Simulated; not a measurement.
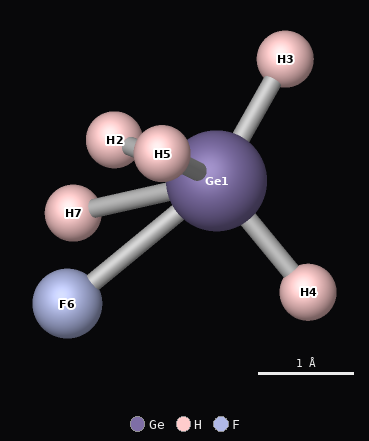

**Figure 1.** The starting structure (ball-and-stick view, seen at a tilt; atoms are numbered from 1 in the order of the input). Sticks mark near contacts. Bond lengths as drawn: F–Ge 2.06 Å and Ge–H 1.53 to 1.94 Å.

# Molecular dynamics, with input and output: GeH$_{5}$F (part 1 of 3)

The run: molecular dynamics of GeH$_{5}$F. Method and program: RKS PBE0-D4/def2-mTZVP.

It belongs to a series of runs on one base structure; here: dynamics from the highest image of the converged band. Figures and captions count atoms from 1; the log counts them from 0 in places.

## The input
```yaml
crystal:
  periodic: [false, false, false]
  atoms:
    - { symbol: Ge, position_ang: [-0.172135, -2.0e-06, -0.106888] }
    - { symbol: H, position_ang: [-0.014775, -1.1e-05, 1.754362] }
    - { symbol: H, position_ang: [1.371994, -2.2e-05, 0.025732] }
    - { symbol: H, position_ang: [-0.583428, 1.31554, -0.764904] }
    - { symbol: H, position_ang: [-0.583463, -1.315531, -0.764907] }
    - { symbol: F, position_ang: [-1.960458, 2.2e-05, 0.918469] }
    - { symbol: H, position_ang: [-0.944036, 3.0e-06, 1.671237] }
basis:
  gaussian: { orbitals: def2-mTZVP }
hamiltonian:
  xc: pbe0
  dispersion: d4
md:
  timestep: 0.5
  n_steps: 200
  ensemble: nve
  temperature: 300.0
  initial_velocities: maxwell_boltzmann
  seed: 9131
```

Command:
```bash
dft run input.yaml --threads 1 --pin off --max-ram 2048MiB --backend cpu --events-out ev --progress --plain --runs-dir out
```

## What the program printed
```
Engine: dft, x86_64-unknown-linux-gnu
Functional definition: PBE0
  parameter a = 0.25
  parameter kappa = 0.804
  parameter beta = 0.06672455060314922
  exchange = (1 - a)*pbe_x(kappa = kappa, mu = beta*pi^2/3) + a*exact_x
  correlation = pbe_c(beta = beta)
707 factors; integrals over basis functions are off by at most 6.2e-4 eV
mean field evaluation 1: about -59303.4948 eV, gradient 3.8e1 eV
mean field evaluation 2: about -59297.2787 eV, gradient 7.6e1 eV
mean field evaluation 4: about -59305.3889 eV, gradient 2.4e0 eV
mean field evaluation 8: about -59305.4011 eV, gradient 3.6e-2 eV
mean field -59305.40112141 eV, -2179.4332925673 hartree, gradient 3.7e-5 eV, S^2 0.000000; 0 other end points of the search recorded, 0 dependent functions left out
the calculation of the forces begins
reference -59305.40114698 eV, -2179.4332935067 hartree; 23, 23 occupied and 47, 47 virtual orbitals, 707 factors
md step     0: t =     0.00 fs  T =   300.0 K  F+E_penalty+E_count = -59305.46497345 eV  E_kin = 0.193890 eV  conserved = -59305.27108345 eV  (23 SCF iters)
these checks for a lower state are left out or cut short: starts, cluster_reference, orbital_swaps, neighbouring_geometries, increment
707 factors; integrals over basis functions are off by at most 6.1e-4 eV
mean field evaluation 16: about -59305.3974 eV, gradient 5.0e-1 eV
mean field -59305.39823862 eV, -2179.4331866264 hartree, gradient 8.3e-6 eV, S^2 0.000000; 0 other end points of the search recorded, 0 dependent functions left out
the calculation of the forces begins
reference -59305.39826414 eV, -2179.4331875645 hartree; 23, 23 occupied and 47, 47 virtual orbitals, 707 factors
md step     1: t =     0.50 fs  T =   295.8 K  F+E_penalty+E_count = -59305.46222369 eV  E_kin = 0.191154 eV  conserved = -59305.27106930 eV  (23 SCF iters)
[... from here on the SCF iterations and repeated set-up lines of each step are left out, up to the last step ...]
md step     2: t =     1.00 fs  T =   283.1 K  F+E_penalty+E_count = -59305.45398022 eV  E_kin = 0.182977 eV  conserved = -59305.27100325 eV  (23 SCF iters)
md step     3: t =     1.50 fs  T =   263.7 K  F+E_penalty+E_count = -59305.44133129 eV  E_kin = 0.170438 eV  conserved = -59305.27089328 eV  (21 SCF iters)
md step     4: t =     2.00 fs  T =   240.3 K  F+E_penalty+E_count = -59305.42605235 eV  E_kin = 0.155297 eV  conserved = -59305.27075526 eV  (23 SCF iters)
md step     5: t =     2.50 fs  T =   216.2 K  F+E_penalty+E_count = -59305.41035049 eV  E_kin = 0.139739 eV  conserved = -59305.27061110 eV  (22 SCF iters)
md step     6: t =     3.00 fs  T =   195.0 K  F+E_penalty+E_count = -59305.39652031 eV  E_kin = 0.126036 eV  conserved = -59305.27048411 eV  (23 SCF iters)
md step     7: t =     3.50 fs  T =   179.8 K  F+E_penalty+E_count = -59305.38658021 eV  E_kin = 0.116186 eV  conserved = -59305.27039380 eV  (23 SCF iters)
md step     8: t =     4.00 fs  T =   172.7 K  F+E_penalty+E_count = -59305.38196903 eV  E_kin = 0.111618 eV  conserved = -59305.27035133 eV  (23 SCF iters)
md step     9: t =     4.50 fs  T =   174.9 K  F+E_penalty+E_count = -59305.38337051 eV  E_kin = 0.113012 eV  conserved = -59305.27035821 eV  (24 SCF iters)
md step    10: t =     5.00 fs  T =   186.1 K  F+E_penalty+E_count = -59305.39069123 eV  E_kin = 0.120283 eV  conserved = -59305.27040793 eV  (25 SCF iters)
md step    11: t =     5.50 fs  T =   205.3 K  F+E_penalty+E_count = -59305.40316551 eV  E_kin = 0.132674 eV  conserved = -59305.27049116 eV  (28 SCF iters)
md step    12: t =     6.00 fs  T =   230.4 K  F+E_penalty+E_count = -59305.41951638 eV  E_kin = 0.148916 eV  conserved = -59305.27060032 eV  (28 SCF iters)
md step    13: t =     6.50 fs  T =   259.0 K  F+E_penalty+E_count = -59305.43811134 eV  E_kin = 0.167384 eV  conserved = -59305.27072722 eV  (28 SCF iters)
md step    14: t =     7.00 fs  T =   288.2 K  F+E_penalty+E_count = -59305.45713185 eV  E_kin = 0.186274 eV  conserved = -59305.27085767 eV  (28 SCF iters)
md step    15: t =     7.50 fs  T =   315.5 K  F+E_penalty+E_count = -59305.47484122 eV  E_kin = 0.203878 eV  conserved = -59305.27096354 eV  (28 SCF iters)
md step    16: t =     8.00 fs  T =   339.0 K  F+E_penalty+E_count = -59305.49006051 eV  E_kin = 0.219064 eV  conserved = -59305.27099652 eV  (27 SCF iters)
md step    17: t =     8.50 fs  T =   359.0 K  F+E_penalty+E_count = -59305.50291859 eV  E_kin = 0.232024 eV  conserved = -59305.27089489 eV  (27 SCF iters)
md step    18: t =     9.00 fs  T =   379.2 K  F+E_penalty+E_count = -59305.51570855 eV  E_kin = 0.245081 eV  conserved = -59305.27062789 eV  (26 SCF iters)
md step    19: t =     9.50 fs  T =   406.8 K  F+E_penalty+E_count = -59305.53316677 eV  E_kin = 0.262900 eV  conserved = -59305.27026656 eV  (27 SCF iters)
md step    20: t =    10.00 fs  T =   450.6 K  F+E_penalty+E_count = -59305.56120546 eV  E_kin = 0.291204 eV  conserved = -59305.27000184 eV  (27 SCF iters)
md step    21: t =    10.50 fs  T =   516.7 K  F+E_penalty+E_count = -59305.60399478 eV  E_kin = 0.333970 eV  conserved = -59305.27002440 eV  (27 SCF iters, 3 dispersion substeps)
md step    22: t =    11.00 fs  T =   604.8 K  F+E_penalty+E_count = -59305.66121082 eV  E_kin = 0.390867 eV  conserved = -59305.27034339 eV  (28 SCF iters, 3 dispersion substeps)
md step    23: t =    11.50 fs  T =   707.4 K  F+E_penalty+E_count = -59305.72797501 eV  E_kin = 0.457215 eV  conserved = -59305.27076040 eV  (27 SCF iters, 3 dispersion substeps)
md step    24: t =    12.00 fs  T =   815.0 K  F+E_penalty+E_count = -59305.79780835 eV  E_kin = 0.526766 eV  conserved = -59305.27104234 eV  (27 SCF iters, 3 dispersion substeps)
md step    25: t =    12.50 fs  T =   920.7 K  F+E_penalty+E_count = -59305.86616561 eV  E_kin = 0.595077 eV  conserved = -59305.27108838 eV  (28 SCF iters, 3 dispersion substeps)
md step    26: t =    13.00 fs  T =  1023.0 K  F+E_penalty+E_count = -59305.93209321 eV  E_kin = 0.661146 eV  conserved = -59305.27094727 eV  (28 SCF iters, 3 dispersion substeps)
md step    27: t =    13.50 fs  T =  1124.6 K  F+E_penalty+E_count = -59305.99759975 eV  E_kin = 0.726859 eV  conserved = -59305.27074089 eV  (28 SCF iters, 3 dispersion substeps)
md step    28: t =    14.00 fs  T =  1230.4 K  F+E_penalty+E_count = -59306.06578882 eV  E_kin = 0.795199 eV  conserved = -59305.27058996 eV  (27 SCF iters, 3 dispersion substeps)
md step    29: t =    14.50 fs  T =  1343.6 K  F+E_penalty+E_count = -59306.13893776 eV  E_kin = 0.868359 eV  conserved = -59305.27057850 eV  (28 SCF iters, 3 dispersion substeps)
md step    30: t =    15.00 fs  T =  1464.4 K  F+E_penalty+E_count = -59306.21719935 eV  E_kin = 0.946451 eV  conserved = -59305.27074798 eV  (27 SCF iters, 3 dispersion substeps)
md step    31: t =    15.50 fs  T =  1588.9 K  F+E_penalty+E_count = -59306.29801092 eV  E_kin = 1.026923 eV  conserved = -59305.27108749 eV  (27 SCF iters, 3 dispersion substeps)
md step    32: t =    16.00 fs  T =  1709.4 K  F+E_penalty+E_count = -59306.37631019 eV  E_kin = 1.104814 eV  conserved = -59305.27149603 eV  (27 SCF iters, 3 dispersion substeps)
md step    33: t =    16.50 fs  T =  1817.2 K  F+E_penalty+E_count = -59306.44618897 eV  E_kin = 1.174433 eV  conserved = -59305.27175581 eV  (28 SCF iters, 3 dispersion substeps)
md step    34: t =    17.00 fs  T =  1907.3 K  F+E_penalty+E_count = -59306.50429794 eV  E_kin = 1.232688 eV  conserved = -59305.27161006 eV  (27 SCF iters, 3 dispersion substeps)
md step    35: t =    17.50 fs  T =  1984.5 K  F+E_penalty+E_count = -59306.55356148 eV  E_kin = 1.282557 eV  conserved = -59305.27100405 eV  (27 SCF iters, 3 dispersion substeps)
md step    36: t =    18.00 fs  T =  2062.9 K  F+E_penalty+E_count = -59306.60355667 eV  E_kin = 1.333238 eV  conserved = -59305.27031846 eV  (27 SCF iters, 3 dispersion substeps)
md step    37: t =    18.50 fs  T =  2157.6 K  F+E_penalty+E_count = -59306.66458993 eV  E_kin = 1.394436 eV  conserved = -59305.27015402 eV  (27 SCF iters, 3 dispersion substeps)
md step    38: t =    19.00 fs  T =  2272.0 K  F+E_penalty+E_count = -59306.73904065 eV  E_kin = 1.468365 eV  conserved = -59305.27067540 eV  (25 SCF iters, 3 dispersion substeps)
md step    39: t =    19.50 fs  T =  2394.7 K  F+E_penalty+E_count = -59306.81907793 eV  E_kin = 1.547673 eV  conserved = -59305.27140478 eV  (27 SCF iters, 3 dispersion substeps)
md step    40: t =    20.00 fs  T =  2509.2 K  F+E_penalty+E_count = -59306.89350753 eV  E_kin = 1.621715 eV  conserved = -59305.27179296 eV  (27 SCF iters, 3 dispersion substeps)
md step    41: t =    20.50 fs  T =  2606.0 K  F+E_penalty+E_count = -59306.95596763 eV  E_kin = 1.684260 eV  conserved = -59305.27170734 eV  (27 SCF iters, 3 dispersion substeps)
md step    42: t =    21.00 fs  T =  2686.0 K  F+E_penalty+E_count = -59307.00732295 eV  E_kin = 1.735968 eV  conserved = -59305.27135513 eV  (27 SCF iters, 3 dispersion substeps)
md step    43: t =    21.50 fs  T =  2756.9 K  F+E_penalty+E_count = -59307.05280363 eV  E_kin = 1.781799 eV  conserved = -59305.27100456 eV  (27 SCF iters, 3 dispersion substeps)
md step    44: t =    22.00 fs  T =  2826.9 K  F+E_penalty+E_count = -59307.09785627 eV  E_kin = 1.827023 eV  conserved = -59305.27083349 eV  (27 SCF iters, 3 dispersion substeps)
md step    45: t =    22.50 fs  T =  2900.1 K  F+E_penalty+E_count = -59307.14523926 eV  E_kin = 1.874323 eV  conserved = -59305.27091595 eV  (27 SCF iters, 3 dispersion substeps)
md step    46: t =    23.00 fs  T =  2974.7 K  F+E_penalty+E_count = -59307.19379862 eV  E_kin = 1.922557 eV  conserved = -59305.27124157 eV  (27 SCF iters, 3 dispersion substeps)
md step    47: t =    23.50 fs  T =  3043.4 K  F+E_penalty+E_count = -59307.23863363 eV  E_kin = 1.966928 eV  conserved = -59305.27170611 eV  (27 SCF iters, 3 dispersion substeps)
md step    48: t =    24.00 fs  T =  3095.7 K  F+E_penalty+E_count = -59307.27282709 eV  E_kin = 2.000742 eV  conserved = -59305.27208525 eV  (27 SCF iters, 3 dispersion substeps)
md step    49: t =    24.50 fs  T =  3123.9 K  F+E_penalty+E_count = -59307.29105870 eV  E_kin = 2.018975 eV  conserved = -59305.27208391 eV  (27 SCF iters, 3 dispersion substeps)
md step    50: t =    25.00 fs  T =  3129.3 K  F+E_penalty+E_count = -59307.29404901 eV  E_kin = 2.022492 eV  conserved = -59305.27155685 eV  (27 SCF iters, 3 dispersion substeps)
md step    51: t =    25.50 fs  T =  3124.8 K  F+E_penalty+E_count = -59307.29035280 eV  E_kin = 2.019553 eV  conserved = -59305.27080018 eV  (27 SCF iters, 3 dispersion substeps)
md step    52: t =    26.00 fs  T =  3127.2 K  F+E_penalty+E_count = -59307.29157258 eV  E_kin = 2.021112 eV  conserved = -59305.27046015 eV  (27 SCF iters, 3 dispersion substeps)
md step    53: t =    26.50 fs  T =  3144.1 K  F+E_penalty+E_count = -59307.30290240 eV  E_kin = 2.032037 eV  conserved = -59305.27086515 eV  (26 SCF iters, 3 dispersion substeps)
md step    54: t =    27.00 fs  T =  3167.1 K  F+E_penalty+E_count = -59307.31848013 eV  E_kin = 2.046867 eV  conserved = -59305.27161287 eV  (26 SCF iters, 3 dispersion substeps)
md step    55: t =    27.50 fs  T =  3179.6 K  F+E_penalty+E_count = -59307.32708840 eV  E_kin = 2.055005 eV  conserved = -59305.27208342 eV  (26 SCF iters, 3 dispersion substeps)
md step    56: t =    28.00 fs  T =  3170.9 K  F+E_penalty+E_count = -59307.32135383 eV  E_kin = 2.049321 eV  conserved = -59305.27203281 eV  (26 SCF iters, 3 dispersion substeps)
md step    57: t =    28.50 fs  T =  3140.9 K  F+E_penalty+E_count = -59307.30161178 eV  E_kin = 2.029957 eV  conserved = -59305.27165442 eV  (23 SCF iters, 3 dispersion substeps)
md step    58: t =    29.00 fs  T =  3098.0 K  F+E_penalty+E_count = -59307.27345858 eV  E_kin = 2.002220 eV  conserved = -59305.27123896 eV  (23 SCF iters, 3 dispersion substeps)
md step    59: t =    29.50 fs  T =  3051.7 K  F+E_penalty+E_count = -59307.24332372 eV  E_kin = 1.972336 eV  conserved = -59305.27098811 eV  (23 SCF iters, 3 dispersion substeps)
md step    60: t =    30.00 fs  T =  3008.2 K  F+E_penalty+E_count = -59307.21516951 eV  E_kin = 1.944182 eV  conserved = -59305.27098795 eV  (22 SCF iters, 3 dispersion substeps)
md step    61: t =    30.50 fs  T =  2967.4 K  F+E_penalty+E_count = -59307.18903930 eV  E_kin = 1.917805 eV  conserved = -59305.27123444 eV  (22 SCF iters, 3 dispersion substeps)
md step    62: t =    31.00 fs  T =  2923.5 K  F+E_penalty+E_count = -59307.16112319 eV  E_kin = 1.889490 eV  conserved = -59305.27163299 eV  (22 SCF iters, 3 dispersion substeps)
md step    63: t =    31.50 fs  T =  2867.6 K  F+E_penalty+E_count = -59307.12533565 eV  E_kin = 1.853357 eV  conserved = -59305.27197836 eV  (23 SCF iters, 3 dispersion substeps)
md step    64: t =    32.00 fs  T =  2792.3 K  F+E_penalty+E_count = -59307.07667269 eV  E_kin = 1.804693 eV  conserved = -59305.27197935 eV  (22 SCF iters, 3 dispersion substeps)
md step    65: t =    32.50 fs  T =  2698.8 K  F+E_penalty+E_count = -59307.01568055 eV  E_kin = 1.744242 eV  conserved = -59305.27143859 eV  (22 SCF iters, 3 dispersion substeps)
md step    66: t =    33.00 fs  T =  2600.2 K  F+E_penalty+E_count = -59306.95108038 eV  E_kin = 1.680521 eV  conserved = -59305.27055941 eV  (27 SCF iters, 3 dispersion substeps)
md step    67: t =    33.50 fs  T =  2516.4 K  F+E_penalty+E_count = -59306.89630309 eV  E_kin = 1.626334 eV  conserved = -59305.26996875 eV  (22 SCF iters, 3 dispersion substeps)
md step    68: t =    34.00 fs  T =  2460.3 K  F+E_penalty+E_count = -59306.86022633 eV  E_kin = 1.590102 eV  conserved = -59305.27012452 eV  (22 SCF iters, 3 dispersion substeps)
md step    69: t =    34.50 fs  T =  2429.0 K  F+E_penalty+E_count = -59306.84064936 eV  E_kin = 1.569881 eV  conserved = -59305.27076797 eV  (22 SCF iters, 3 dispersion substeps)
md step    70: t =    35.00 fs  T =  2408.6 K  F+E_penalty+E_count = -59306.82793147 eV  E_kin = 1.556668 eV  conserved = -59305.27126384 eV  (27 SCF iters, 3 dispersion substeps)
md step    71: t =    35.50 fs  T =  2387.3 K  F+E_penalty+E_count = -59306.81422517 eV  E_kin = 1.542942 eV  conserved = -59305.27128338 eV  (27 SCF iters, 3 dispersion substeps)
md step    72: t =    36.00 fs  T =  2363.9 K  F+E_penalty+E_count = -59306.79870805 eV  E_kin = 1.527765 eV  conserved = -59305.27094314 eV  (26 SCF iters, 3 dispersion substeps)
md step    73: t =    36.50 fs  T =  2345.2 K  F+E_penalty+E_count = -59306.78623918 eV  E_kin = 1.515711 eV  conserved = -59305.27052776 eV  (28 SCF iters, 3 dispersion substeps)
md step    74: t =    37.00 fs  T =  2340.8 K  F+E_penalty+E_count = -59306.78310460 eV  E_kin = 1.512842 eV  conserved = -59305.27026301 eV  (22 SCF iters, 3 dispersion substeps)
md step    75: t =    37.50 fs  T =  2356.7 K  F+E_penalty+E_count = -59306.79338363 eV  E_kin = 1.523125 eV  conserved = -59305.27025883 eV  (21 SCF iters, 3 dispersion substeps)
md step    76: t =    38.00 fs  T =  2392.9 K  F+E_penalty+E_count = -59306.81708840 eV  E_kin = 1.546558 eV  conserved = -59305.27053028 eV  (21 SCF iters, 3 dispersion substeps)
md step    77: t =    38.50 fs  T =  2443.0 K  F+E_penalty+E_count = -59306.84990204 eV  E_kin = 1.578897 eV  conserved = -59305.27100463 eV  (24 SCF iters, 3 dispersion substeps)
md step    78: t =    39.00 fs  T =  2495.6 K  F+E_penalty+E_count = -59306.88441676 eV  E_kin = 1.612917 eV  conserved = -59305.27149946 eV  (26 SCF iters, 3 dispersion substeps)
md step    79: t =    39.50 fs  T =  2539.7 K  F+E_penalty+E_count = -59306.91314641 eV  E_kin = 1.641417 eV  conserved = -59305.27172943 eV  (26 SCF iters, 3 dispersion substeps)
md step    80: t =    40.00 fs  T =  2570.8 K  F+E_penalty+E_count = -59306.93296181 eV  E_kin = 1.661511 eV  conserved = -59305.27145051 eV  (27 SCF iters, 3 dispersion substeps)
md step    81: t =    40.50 fs  T =  2595.9 K  F+E_penalty+E_count = -59306.94850732 eV  E_kin = 1.677751 eV  conserved = -59305.27075682 eV  (26 SCF iters, 3 dispersion substeps)
md step    82: t =    41.00 fs  T =  2630.6 K  F+E_penalty+E_count = -59306.97032413 eV  E_kin = 1.700125 eV  conserved = -59305.27019893 eV  (28 SCF iters, 3 dispersion substeps)
md step    83: t =    41.50 fs  T =  2686.3 K  F+E_penalty+E_count = -59307.00651707 eV  E_kin = 1.736181 eV  conserved = -59305.27033566 eV  (22 SCF iters, 3 dispersion substeps)
md step    84: t =    42.00 fs  T =  2760.2 K  F+E_penalty+E_count = -59307.05495035 eV  E_kin = 1.783911 eV  conserved = -59305.27103932 eV  (28 SCF iters, 3 dispersion substeps)
md step    85: t =    42.50 fs  T =  2836.6 K  F+E_penalty+E_count = -59307.10495805 eV  E_kin = 1.833272 eV  conserved = -59305.27168625 eV  (27 SCF iters, 3 dispersion substeps)
md step    86: t =    43.00 fs  T =  2900.3 K  F+E_penalty+E_count = -59307.14633274 eV  E_kin = 1.874479 eV  conserved = -59305.27185395 eV  (27 SCF iters, 3 dispersion substeps)
md step    87: t =    43.50 fs  T =  2946.4 K  F+E_penalty+E_count = -59307.17585930 eV  E_kin = 1.904269 eV  conserved = -59305.27159044 eV  (27 SCF iters, 3 dispersion substeps)
md step    88: t =    44.00 fs  T =  2979.8 K  F+E_penalty+E_count = -59307.19703554 eV  E_kin = 1.925857 eV  conserved = -59305.27117861 eV  (27 SCF iters, 3 dispersion substeps)
md step    89: t =    44.50 fs  T =  3009.6 K  F+E_penalty+E_count = -59307.21594582 eV  E_kin = 1.945074 eV  conserved = -59305.27087142 eV  (28 SCF iters, 3 dispersion substeps)
```

Cost: the PBE0-D4/def2-mTZVP dynamics run behind this (7 atoms in its input) took 6.4 min on one thread of Intel Xeon at 2.7 GHz, with a peak memory of 0.14 GiB. The host was shared, so the time is rough. The program was a development build.
